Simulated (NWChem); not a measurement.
# BNH2F (SMILES N[B]F) at 6 levels

Aim: a comparison of 6 runs (UPBE/6-31G*, UPBE/6-31+G*, UPBE/6-31++G**, UPBE/6-311+G**, UPBE/6-311++G(2d,2p), UPBE/6-311++G(3df,3pd)) of BNH2F. 

Program for the calculation: NWChem 7.3.0.

## Step 1: Starting point

BNH2F: 5 atoms, total charge 0, spin state doublet. As SMILES, `N[B]F`. Geometry: relaxed at PBE0-D4/def2-TZVP. This is one conformer, not always the lowest.

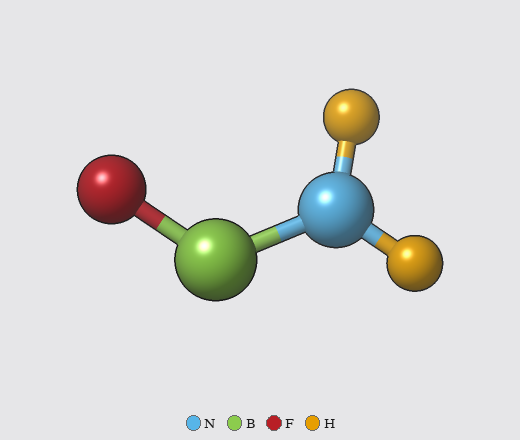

Viewed from a chosen angle; nitrogen blue, boron green, fluorine red, hydrogen amber.

## Step 2: The charge distribution at UPBE/6-31G(d) (spherical functions) (run 1)

bfh2n.nw

```
start bfh2n
title "BFH2N"
memory total 2200 mb

geometry units angstrom noautosym nocenter noautoz
N    -0.315200    0.284600   -0.298300
B     0.256800   -0.904700    0.119300
F     1.186500   -0.957100    1.060600
H    -1.019600    0.322000   -1.012000
H    -0.058500    1.181700    0.088900
end

basis spherical bse
* library 6-31G*
end

dft
xc xpbe96 cpbe96
mult 2
grid fine
convergence energy 1e-08
maxiter 100
mulliken
noprint "final vectors analysis"
end

property
dipole
quadrupole
mulliken
end

task dft property
```

Command:

```bash
$ nwchem bfh2n.nw > bfh2n.out
```

What it wrote:

```text
[...]
          Wavefunction type:  spin polarized.
          No. of atoms     :     5
          No. of electrons :    23
[...]
          Charge           :     0
          Spin multiplicity:     2
[...]
          AO basis - number of functions:    46
[...]
              XC Information
              --------------
          PerdewBurkeErnzerhof Exchange Functional  1.000
            Perdew 1991 LDA Correlation Functional  1.000 local
           PerdewBurkeErnz. Correlation Functional  1.000 non-local
[...]
 d= 0,ls=0.0,diis     1   -180.3800349038 -2.39D+02  1.57D-02  1.44D-01     0.8
[...]
 d= 0,ls=0.0,diis    11   -180.4521753254 -2.06D-09  3.22D-07  7.51D-10     5.7
[...]
         Total DFT energy =     -180.452175325363
      One electron energy =     -364.655467967875
           Coulomb energy =      147.413066023989
    Exchange-Corr. energy =      -22.032566234286
 Nuclear repulsion energy =       58.822792852809
[...]
      Total Density - Mulliken Population Analysis
     ---------------------------------------------
    Atom       Charge   Shell Charges
 -----------   ------   -------------------------------------------------------
    1 N    7     7.68   2.00  0.77  2.56  0.78  1.56  0.02
    2 B    5     4.76   2.00  0.50  1.31  0.47  0.38  0.11
    3 F    9     9.21   2.00  0.94  3.32  0.98  1.97  0.01
    4 H    1     0.66   0.51  0.15
    5 H    1     0.68   0.50  0.17
[...]
      <S2> =      0.7527 (Exact =     0.7500)
[...]
   Dipole moment        2.3923920122 Debye(s)
             DMX       -1.0839982720 DMXEFC        0.0000000000
             DMY        1.9636923090 DMYEFC        0.0000000000
             DMZ       -0.8321056434 DMZEFC        0.0000000000
   -EFC- dipole         0.0000000000 DEBYE(S)
   Total dipole         2.3923920122 DEBYE(S)
[...]
```

Wall time 6.6 s (1 thread of Intel Xeon Platinum 8488C (Sapphire Rapids), shared host); peak memory 0.11 GiB.

Atomic charges (e):

| atom | Mulliken | Löwdin |
| --- | --- | --- |
| N1 | -0.684 | -0.340 |
| B2 | +0.237 | -0.190 |
| F3 | -0.213 | +0.020 |
| H4 | +0.339 | +0.260 |
| H5 | +0.322 | +0.250 |

## Step 3: The charge distribution at UPBE/6-31+G(d) (spherical functions) (run 2)

bfh2n.nw

```
start bfh2n
memory 2200 mb

geometry units bohr noautosym nocenter noautoz
  N  -0.59564167  0.53781606 -0.56370530
  B   0.48528167 -1.70963522  0.22544433
  F   2.24216005 -1.80865687  2.00424353
  H  -1.92676476  0.60849181 -1.91240284
  H  -0.11054898  2.23308936  0.16799665
end

basis spherical bse
  * library 6-31+G*
end

dft
  xc xpbe96 cpbe96
  mult 2
  grid fine
  convergence energy 1e-08
  iterations 100
  mulliken
  noprint "final vectors analysis"
end

property
  dipole
  quadrupole
  mulliken
end

task dft property
```

Command:

```bash
$ nwchem bfh2n.nw > bfh2n.out
```

What it wrote:

```text
[...]
          Wavefunction type:  spin polarized.
          No. of atoms     :     5
          No. of electrons :    23
[...]
          Charge           :     0
          Spin multiplicity:     2
[...]
          AO basis - number of functions:    58
[...]
              XC Information
              --------------
          PerdewBurkeErnzerhof Exchange Functional  1.000
            Perdew 1991 LDA Correlation Functional  1.000 local
           PerdewBurkeErnz. Correlation Functional  1.000 non-local
[...]
 d= 0,ls=0.0,diis     1   -180.3956745838 -2.39D+02  1.19D-02  1.53D-01     0.9
[...]
 d= 0,ls=0.0,diis    11   -180.4732249566 -6.29D-09  3.89D-07  9.23D-10     8.0
[...]
         Total DFT energy =     -180.473224956562
      One electron energy =     -364.151397754739
           Coulomb energy =      146.830672554937
    Exchange-Corr. energy =      -21.975288380561
 Nuclear repulsion energy =       58.822788623800
[...]
      Total Density - Mulliken Population Analysis
     ---------------------------------------------
    Atom       Charge   Shell Charges
 -----------   ------   -------------------------------------------------------
    1 N    7     7.95   2.00  0.77  2.56  0.83  1.55  0.02  0.21  0.02
    2 B    5     4.52   2.00  0.54  1.33  0.26  0.15  0.10  0.02  0.11
    3 F    9     9.32   2.00  0.94  3.32  0.99  1.82  0.03  0.21  0.01
    4 H    1     0.60   0.51  0.09
    5 H    1     0.61   0.50  0.11
[...]
      <S2> =      0.7529 (Exact =     0.7500)
[...]
   Dipole moment        2.5661629550 Debye(s)
             DMX       -1.2130990525 DMXEFC        0.0000000000
             DMY        2.0513555691 DMYEFC        0.0000000000
             DMZ       -0.9515898954 DMZEFC        0.0000000000
   -EFC- dipole         0.0000000000 DEBYE(S)
   Total dipole         2.5661629550 DEBYE(S)
[...]
```

It took 8.7 s on 1 thread of Intel Xeon Platinum 8488C (Sapphire Rapids), shared host; peak memory 0.11 GiB.

Atomic charges (e):

| atom | Mulliken | Löwdin |
| --- | --- | --- |
| N1 | -0.954 | -0.550 |
| B2 | +0.484 | +0.110 |
| F3 | -0.324 | -0.190 |
| H4 | +0.405 | +0.320 |
| H5 | +0.390 | +0.320 |

Runs 3 to 5 aren't shown in full; the table further down has their settings and results.

## Step 4: Energy and one-electron properties at UPBE/6-311++G(3df,3pd) (run 6)

bfh2n.nw

```
START bfh2n
TITLE "BFH2N"
memory total 2200 mb
GEOMETRY noautosym nocenter noautoz
   N       -0.315200       0.284600      -0.298300
   B        0.256800      -0.904700       0.119300
   F        1.186500      -0.957100       1.060600
   H       -1.019600       0.322000      -1.012000
   H       -0.058500       1.181700       0.088900
END
BASIS spherical bse
   * library "6-311++G(3df,3pd)"
END
DFT
   xc xpbe96 cpbe96
   mult 2
   grid fine
   convergence energy 1e-08
   iterations 100
   mulliken
   noprint "final vectors analysis"
END
PROPERTY
   dipole
   quadrupole
   mulliken
END
TASK dft property
```

Command:

```bash
$ nwchem bfh2n.nw > bfh2n.out
```

What it wrote:

```text
[...]
          Wavefunction type:  spin polarized.
          No. of atoms     :     5
          No. of electrons :    23
[...]
          Charge           :     0
          Spin multiplicity:     2
[...]
          AO basis - number of functions:   153
[...]
              XC Information
              --------------
          PerdewBurkeErnzerhof Exchange Functional  1.000
            Perdew 1991 LDA Correlation Functional  1.000 local
           PerdewBurkeErnz. Correlation Functional  1.000 non-local
[...]
 d= 0,ls=0.0,diis     1   -180.4590663836 -2.39D+02  3.99D-03  2.18D-01     5.4
[...]
 d= 0,ls=0.0,diis    11   -180.5411305890 -6.85D-09  2.72D-07  1.22D-09    57.1
[...]
         Total DFT energy =     -180.541130589047
      One electron energy =     -364.385821299346
           Coulomb energy =      147.023223457417
    Exchange-Corr. energy =      -22.001325599926
 Nuclear repulsion energy =       58.822792852809
[...]
      Total Density - Mulliken Population Analysis
     ---------------------------------------------
    Atom       Charge   Shell Charges
 -----------   ------   -------------------------------------------------------
    1 N    7     7.68   1.10  0.89  0.82  0.85  1.79  0.79  1.19  0.10  0.14  0.00  0.01  0.00  0.00
    2 B    5     5.01   1.13  0.85  0.46  0.66  0.86  0.58  0.18  0.06  0.01  0.01  0.16  0.01  0.05
    3 F    9     8.81   1.08  0.92  1.18  1.08  2.33  0.85  1.56 -0.29  0.09  0.00  0.00  0.00  0.00
    4 H    1     0.74   0.27  0.40  0.03 -0.00  0.00  0.03 -0.01  0.00
    5 H    1     0.76   0.27  0.41  0.04  0.01  0.00  0.03 -0.00  0.00
[...]
      <S2> =      0.7530 (Exact =     0.7500)
[...]
   Dipole moment        2.4569997273 Debye(s)
             DMX       -1.1327524316 DMXEFC        0.0000000000
             DMY        1.9960097607 DMYEFC        0.0000000000
             DMZ       -0.8773053194 DMZEFC        0.0000000000
   -EFC- dipole         0.0000000000 DEBYE(S)
   Total dipole         2.4569997273 DEBYE(S)
[...]
```

Run time: 58 s. Hardware: 1 thread of Intel Xeon Platinum 8488C (Sapphire Rapids), shared host; peak memory 0.12 GiB.

Atomic charges (e):

| atom | Mulliken | Löwdin |
| --- | --- | --- |
| N1 | -0.685 | +0.480 |
| B2 | -0.010 | -0.440 |
| F3 | +0.194 | +0.270 |
| H4 | +0.262 | -0.160 |
| H5 | +0.239 | -0.160 |

## Step 5: The series

| run | level | energy (Eh) | dipole moment (D) | ⟨S²⟩ | wall time |
| --- | --- | --- | --- | --- | --- |
| 1 | UPBE/6-31G* (spherical functions) | -180.452175 | 2.39 | 0.753 | 6.6 s |
| 2 | UPBE/6-31+G* (spherical functions) | -180.473225 | 2.57 | 0.753 | 8.7 s |
| 3 | UPBE/6-31++G** (spherical functions) | -180.480885 | 2.54 | 0.753 | 9.6 s |
| 4 | UPBE/6-311+G** | -180.528028 | 2.55 | 0.753 | 13 s |
| 5 | UPBE/6-311++G(2d,2p) | -180.535358 | 2.50 | 0.753 | 20 s |
| 6 | UPBE/6-311++G(3df,3pd) | -180.541131 | 2.46 | 0.753 | 58 s |

Convergence of the total energy of doublet BNH2F with the basis set, against the last point:

| basis set | from the last (mEh) | wall time |
| --- | --- | --- |
| 6-31G* | +88.955 | 6.6 s |
| 6-31+G* | +67.906 | 8.7 s |
| 6-31++G** | +60.245 | 9.6 s |
| 6-311+G** | +13.103 | 13 s |
| 6-311++G(2d,2p) | +5.773 | 20 s |
| 6-311++G(3df,3pd) | +0.000 | 58 s |

Convergence of the dipole moment of doublet BNH2F with the basis set, against the last point:

| basis set | from the last (D) | wall time |
| --- | --- | --- |
| 6-31G* | -0.0646 | 6.6 s |
| 6-31+G* | +0.1092 | 8.7 s |
| 6-31++G** | +0.0782 | 9.6 s |
| 6-311+G** | +0.0934 | 13 s |
| 6-311++G(2d,2p) | +0.0411 | 20 s |
| 6-311++G(3df,3pd) | +0.0000 | 58 s |

## Step 6: What came out

```
            quantity          value
 run 6: total energy  -180.54113 Eh
run 6: dipole moment         2.46 D
         run 6: ⟨S²⟩          0.753
```

What this shows: For the total energy of doublet BNH2F to stay within 10 mEh of the last point, 6-311++G(2d,2p) is the first point of the series from which all later ones do (20 s against 58 s). For the dipole moment of doublet BNH2F to stay within 0.1 D of the last point, 6-31++G** is the first point of the series from which all later ones do (9.6 s against 58 s). The dipole moment (its size) runs from 2.39 D (UPBE/6-31G*) to 2.57 D (UPBE/6-31+G*). All runs together took 1.9 min, the longest 58 s.
